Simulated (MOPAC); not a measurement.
# Geometry relaxation of BH2SeCl (charge +1) (part 1 of 2)

The run: geometry relaxation of BH2SeCl, charge +1, multiplicity 2. Method and program: PM7-, unrestricted (MOPAC 23.2.5).

The geometry was optimised with PM7-.

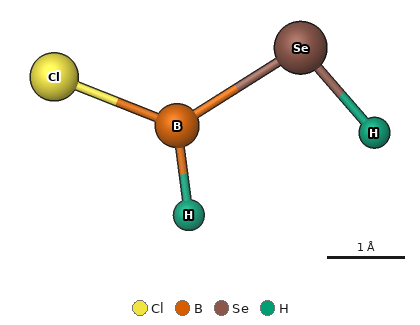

*The structure as given in the input (ball-and-stick view, seen on its broad side).*

Bond lengths as drawn: B–Cl 1.72 Å, B–H 1.19 Å, B–Se 1.91 Å and H–Se 1.47 Å.

### Summary

```json
{"quantity": "outcome", "value": "converged"}
{"quantity": "total energy", "value": "−18.422466 hartree"}
{"quantity": "dispersion energy", "value": "0.000000 hartree"}
{"quantity": "heat of formation", "value": "178.09 kcal/mol"}
{"quantity": "basis functions", "value": "19"}
{"quantity": "largest force", "value": "0.001 eV/Å"}
{"quantity": "⟨S²⟩", "value": "0.752"}
{"quantity": "hardware", "value": "1 thread of AMD EPYC (Zen 3), 16 GiB of memory available, shared host"}
{"quantity": "peak memory", "value": "0.085 GiB"}
```

### Remarks

MOPAC's energies along a path are heats of formation.

### The input (bclh2se.mop)
```
CHARGE=1 GNORM=0.05 DISP CYCLES=300 PM7- AUX(PRECISION=6) THREADS=1


Cl -2.165062 1 -0.333194 1 -0.284603 1
B -0.460530 1 -0.276365 1 -0.053870 1
Se 0.606688 1 1.303098 1 -0.019302 1
H 0.135542 1 -1.289853 1 0.100254 1
H 1.915074 1 0.668346 1 0.205521 1
```

Launch command:
```bash
mopac bclh2se.mop
```

### The program's output
```
MOPAC v23.2.5
PM7- CALCULATION RESULTS

 *  PM7        - The PM7 Hamiltonian to be used
 *
 *
 *
 *                 CHARGE ON SYSTEM = +1
 *
 *
 *
 *  THREADS=1  - MULTI-THREADING NOT USED
 *  CYCLES=    - DO A MAXIMUM OF 300 STEPS
 *  GNORM      - EXIT WHEN GRADIENT NORM DROPS BELOW 0.050
 *  AUX        - OUTPUT AUXILIARY INFORMATION
 *  DISP       - PRINT DISPERSION AND HYDROGEN BOND ENERGIES
CHARGE=1 GNORM=0.05 DISP CYCLES=300 PM7- AUX(PRECISION=6) THREADS=1

   ATOM   CHEMICAL          X               Y               Z
  NUMBER   SYMBOL      (ANGSTROMS)     (ANGSTROMS)     (ANGSTROMS)

     1      Cl         -2.16506200  *  -0.33319400  *  -0.28460300  *
     2       B         -0.46053000  *  -0.27636500  *  -0.05387000  *
     3      Se          0.60668800  *   1.30309800  *  -0.01930200  *
     4       H          0.13554200  *  -1.28985300  *   0.10025400  *
     5       H          1.91507400  *   0.66834600  *   0.20552100  *

          CARTESIAN COORDINATES

    NO.       ATOM           X           Y           Z

     1        Cl         -2.1651     -0.3332     -0.2846
     2         B         -0.4605     -0.2764     -0.0539
     3        Se          0.6067      1.3031     -0.0193
     4         H          0.1355     -1.2899      0.1003
     5         H          1.9151      0.6683      0.2055

           Empirical Formula: H2 Cl B Se  =     5 atoms

      MOLECULAR POINT GROUP   :   Cs

          UHF CALCULATION, NO. OF ALPHA ELECTRONS =    9
                           NO. OF BETA  ELECTRONS =    8

          Geometry optimization using EF

          DIAGONAL MATRIX USED AS START HESSIAN
```

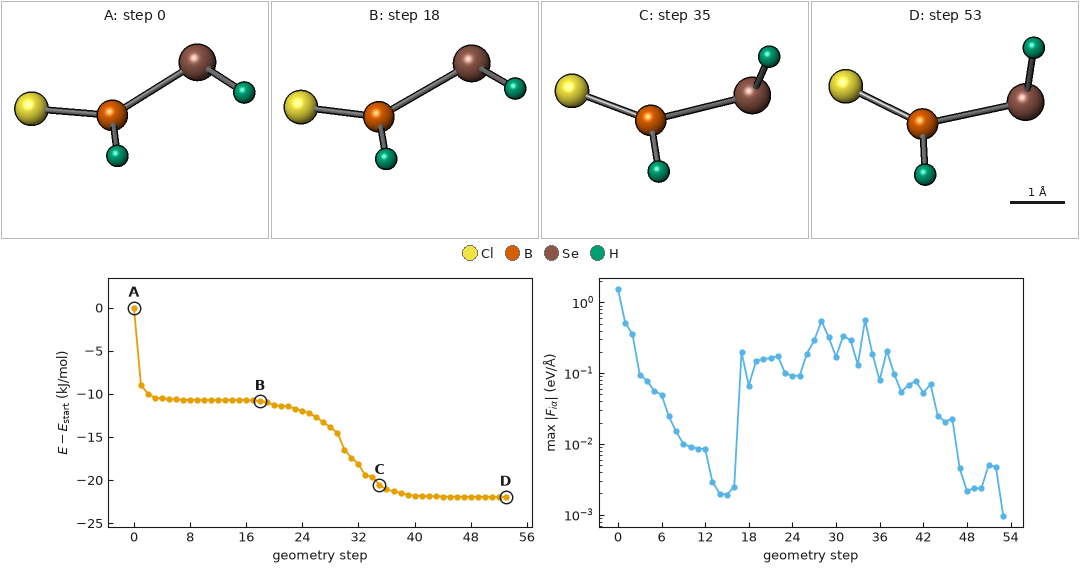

*Frames of the relaxation (ball-and-stick view, seen at a tilt) above the curves, on which the letters mark them (steps are counted from 0).*

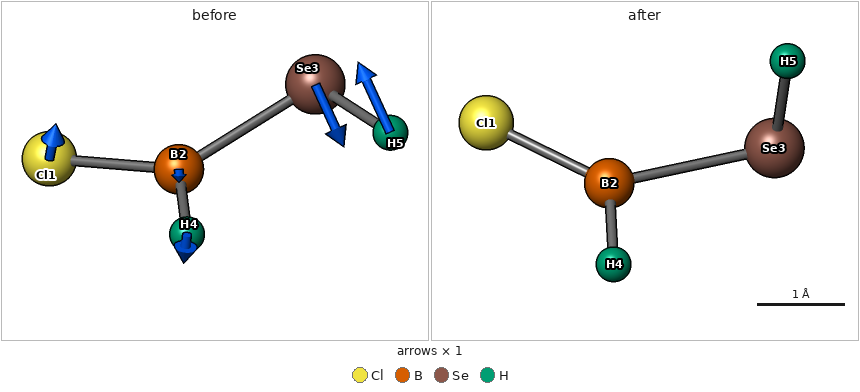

*Before (left) and after (right) the relaxation, at one scale (ball-and-stick view, seen at a tilt). The blue arrows give the displacements, at true length.*

The largest move after the best rigid fit is that of H5, 0.91 Å. By element the largest moves are H 0.91 Å, Se 0.81 Å, Cl 0.50 Å, B 0.16 Å. Among the contacts that change: B2–Se3 1.907 → 1.998 Å, Cl1–B2 1.721 → 1.675 Å, B2–H4 1.186 → 1.190 Å. Among the angles that change: Se3–B2–H4 115.1° → 104.1°, Cl1–B2–Se3 125.7° → 131.8°, Cl1–B2–H4 119.1° → 124.1°. The energy falls by 21.9 kJ/mol in 53 geometry steps. Largest force component: 1.6 eV/Å at the start, 0.00097 eV/Å at the end. (Atoms are counted from 1 in the order of the input.)

```
 CYCLE:     1 TIME:   0.008 TIME LEFT:  2.00D  GRAD.:    58.994 HEAT:  183.3354
 CYCLE:     2 TIME:   0.008 TIME LEFT:  2.00D  GRAD.:    19.114 HEAT:  181.1874
 CYCLE:     3 TIME:   0.008 TIME LEFT:  2.00D  GRAD.:    14.710 HEAT:  180.9527
 CYCLE:     4 TIME:   0.000 TIME LEFT:  2.00D  GRAD.:     3.643 HEAT:  180.8390
 CYCLE:     5 TIME:   0.008 TIME LEFT:  2.00D  GRAD.:     2.778 HEAT:  180.8266
 CYCLE:     6 TIME:   0.008 TIME LEFT:  2.00D  GRAD.:     2.546 HEAT:  180.8022
 CYCLE:     7 TIME:   0.000 TIME LEFT:  2.00D  GRAD.:     2.075 HEAT:  180.7922
 CYCLE:     8 TIME:   0.008 TIME LEFT:  2.00D  GRAD.:     1.049 HEAT:  180.7836
 CYCLE:     9 TIME:   0.008 TIME LEFT:  2.00D  GRAD.:     0.673 HEAT:  180.7817
 CYCLE:    10 TIME:   0.000 TIME LEFT:  2.00D  GRAD.:     0.452 HEAT:  180.7800
 CYCLE:    11 TIME:   0.008 TIME LEFT:  2.00D  GRAD.:     0.421 HEAT:  180.7795
 CYCLE:    12 TIME:   0.008 TIME LEFT:  2.00D  GRAD.:     0.452 HEAT:  180.7786
 CYCLE:    13 TIME:   0.000 TIME LEFT:  2.00D  GRAD.:     0.367 HEAT:  180.7782
 CYCLE:    14 TIME:   0.008 TIME LEFT:  2.00D  GRAD.:     0.150 HEAT:  180.7777
 CYCLE:    15 TIME:   0.000 TIME LEFT:  2.00D  GRAD.:     0.097 HEAT:  180.7777
 CYCLE:    16 TIME:   0.008 TIME LEFT:  2.00D  GRAD.:     0.088 HEAT:  180.7776
 CYCLE:    17 TIME:   0.008 TIME LEFT:  2.00D  GRAD.:     0.121 HEAT:  180.7774
 CYCLE:    18 TIME:   0.008 TIME LEFT:  2.00D  GRAD.:     8.711 HEAT:  180.7652
 CYCLE:    19 TIME:   0.008 TIME LEFT:  2.00D  GRAD.:     2.563 HEAT:  180.7485
 CYCLE:    20 TIME:   0.008 TIME LEFT:  2.00D  GRAD.:     5.338 HEAT:  180.7148
 CYCLE:    21 TIME:   0.008 TIME LEFT:  2.00D  GRAD.:     5.314 HEAT:  180.6344
 CYCLE:    22 TIME:   0.016 TIME LEFT:  2.00D  GRAD.:     8.234 HEAT:  180.6085
 CYCLE:    23 TIME:   0.000 TIME LEFT:  2.00D  GRAD.:     8.541 HEAT:  180.5982
 CYCLE:    24 TIME:   0.008 TIME LEFT:  2.00D  GRAD.:     4.787 HEAT:  180.5323
 CYCLE:    25 TIME:   0.000 TIME LEFT:  2.00D  GRAD.:     3.514 HEAT:  180.4790
 CYCLE:    26 TIME:   0.008 TIME LEFT:  2.00D  GRAD.:     3.501 HEAT:  180.4108
 CYCLE:    27 TIME:   0.008 TIME LEFT:  2.00D  GRAD.:     6.793 HEAT:  180.3020
 CYCLE:    28 TIME:   0.000 TIME LEFT:  2.00D  GRAD.:    10.792 HEAT:  180.1589
 CYCLE:    29 TIME:   0.008 TIME LEFT:  2.00D  GRAD.:    22.701 HEAT:  180.0199
 CYCLE:    30 TIME:   0.008 TIME LEFT:  2.00D  GRAD.:    13.951 HEAT:  179.8698
 CYCLE:    31 TIME:   0.000 TIME LEFT:  2.00D  GRAD.:     6.950 HEAT:  179.4031
 CYCLE:    32 TIME:   0.016 TIME LEFT:  2.00D  GRAD.:    15.928 HEAT:  179.1804
 CYCLE:    33 TIME:   0.000 TIME LEFT:  2.00D  GRAD.:    15.372 HEAT:  178.9985
 CYCLE:    34 TIME:   0.008 TIME LEFT:  2.00D  GRAD.:     7.132 HEAT:  178.6848
 CYCLE:    35 TIME:   0.008 TIME LEFT:  2.00D  GRAD.:    21.614 HEAT:  178.6519
 CYCLE:    36 TIME:   0.000 TIME LEFT:  2.00D  GRAD.:     8.710 HEAT:  178.4174
 CYCLE:    37 TIME:   0.008 TIME LEFT:  2.00D  GRAD.:     3.606 HEAT:  178.3028
 CYCLE:    38 TIME:   0.008 TIME LEFT:  2.00D  GRAD.:     7.910 HEAT:  178.2454
 CYCLE:    39 TIME:   0.000 TIME LEFT:  2.00D  GRAD.:     4.962 HEAT:  178.2033
 CYCLE:    40 TIME:   0.008 TIME LEFT:  2.00D  GRAD.:     3.081 HEAT:  178.1498
 CYCLE:    41 TIME:   0.000 TIME LEFT:  2.00D  GRAD.:     2.513 HEAT:  178.1232
 CYCLE:    42 TIME:   0.008 TIME LEFT:  2.00D  GRAD.:     3.425 HEAT:  178.1202
 CYCLE:    43 TIME:   0.008 TIME LEFT:  2.00D  GRAD.:     2.399 HEAT:  178.1085
 CYCLE:    44 TIME:   0.000 TIME LEFT:  2.00D  GRAD.:     3.184 HEAT:  178.1079
 CYCLE:    45 TIME:   0.008 TIME LEFT:  2.00D  GRAD.:     1.121 HEAT:  178.0982
 CYCLE:    46 TIME:   0.000 TIME LEFT:  2.00D  GRAD.:     0.887 HEAT:  178.0977
 CYCLE:    47 TIME:   0.008 TIME LEFT:  2.00D  GRAD.:     0.877 HEAT:  178.0959
 CYCLE:    48 TIME:   0.000 TIME LEFT:  2.00D  GRAD.:     0.202 HEAT:  178.0937
 CYCLE:    49 TIME:   0.008 TIME LEFT:  2.00D  GRAD.:     0.104 HEAT:  178.0929
 CYCLE:    50 TIME:   0.000 TIME LEFT:  2.00D  GRAD.:     0.081 HEAT:  178.0930
 CYCLE:    51 TIME:   0.008 TIME LEFT:  2.00D  GRAD.:     0.087 HEAT:  178.0929
 CYCLE:    52 TIME:   0.000 TIME LEFT:  2.00D  GRAD.:     0.214 HEAT:  178.0929
 CYCLE:    53 TIME:   0.008 TIME LEFT:  2.00D  GRAD.:     0.160 HEAT:  178.0929
 CYCLE:    54 TIME:   0.000 TIME LEFT:  2.00D  GRAD.:     0.036 HEAT:  178.0929

     GRADIENT =  0.03564 IS LESS THAN CUTOFF =  0.05000

 -------------------------------------------------------------------------------
 CHARGE=1 GNORM=0.05 DISP CYCLES=300 PM7- AUX(PRECISION=6) THREADS=1

     GEOMETRY OPTIMISED USING EIGENVECTOR FOLLOWING (EF).
     SCF FIELD WAS ACHIEVED

                              PM7- CALCULATION

          FINAL HEAT OF FORMATION =        178.09286 KCAL/MOL =     745.14052 KJ/MOL

          TOTAL ENERGY            =     -11560.27187 KCAL/MOL = ELECTRONIC ENERGY + CORE-CORE REPULSION
          ENERGY OF ATOMS         =      11738.36473 KCAL/MOL
                              SUM =        178.09286 KCAL/MOL
          DISPERSION ENERGY       =          0.00000 KCAL/MOL
                              SUM =        178.09286 KCAL/MOL = FINAL HEAT OF FORMATION

          TOTAL ENERGY            =       -501.30083 EV
          ELECTRONIC ENERGY       =      -1037.21959 EV
          CORE-CORE REPULSION     =        535.91875 EV
          COSMO AREA              =        106.95 SQUARE ANGSTROMS
          COSMO VOLUME            =         92.36 CUBIC ANGSTROMS

          GRADIENT NORM           =          0.03564          =       0.01594 PER ATOM
          IONIZATION POTENTIAL    =         13.763856 EV
          ALPHA SOMO LUMO (EV)    =        -13.764 -6.202
          BETA  SOMO LUMO (EV)    =        -14.485 -8.120
          NO. OF ALPHA ELECTRONS  =          9
          NO. OF BETA  ELECTRONS  =          8
          MOLECULAR WEIGHT        =        127.2388         POINT GROUP:  C1

          MOLECULAR DIMENSIONS (Angstroms)

            Atom       Atom       Distance
            H     5   Cl     1     3.76031
            H     4   Cl     1     2.08116
            H     4   Se     3     1.20357

          SCF CALCULATIONS        =         60

          WALL-CLOCK TIME         =      0.305 SECONDS
          COMPUTATION TIME        =      0.244 SECONDS

   ATOM   CHEMICAL          X               Y               Z
  NUMBER   SYMBOL      (ANGSTROMS)     (ANGSTROMS)     (ANGSTROMS)

     1      Cl         -2.18554915  *  -0.36764980  *  -0.08451580  *
     2       B         -0.52451003  *  -0.26934628  *  -0.28088965  *
     3      Se          0.74719598  *   1.26241114  *  -0.11644767  *
     4       H          0.16450416  *  -1.18389646  *  -0.60550252  *
     5       H          0.97350608  *   1.10387755  *   1.32790641  *

                             CARTESIAN COORDINATES

   1   Cl       -2.185549149    -0.367649800    -0.084515800
   2    B       -0.524510028    -0.269346276    -0.280889652
   3   Se        0.747195983     1.262411142    -0.116447668
   4    H        0.164504155    -1.183896459    -0.605502519
   5    H        0.973506078     1.103877548     1.327906408

           Empirical Formula: H2 Cl B Se  =     5 atoms

      MOLECULAR POINT GROUP   :   C1

          ALPHA EIGENVALUES
 -30.35656 -29.92446 -20.21652 -18.61313 -17.72007 -16.84043 -16.31282 -14.62033
 -13.76386  -6.20197  -5.77199  -4.11679  -3.68491  -0.26569  63.71617  63.85728
  63.98955  64.58337  64.58977
```
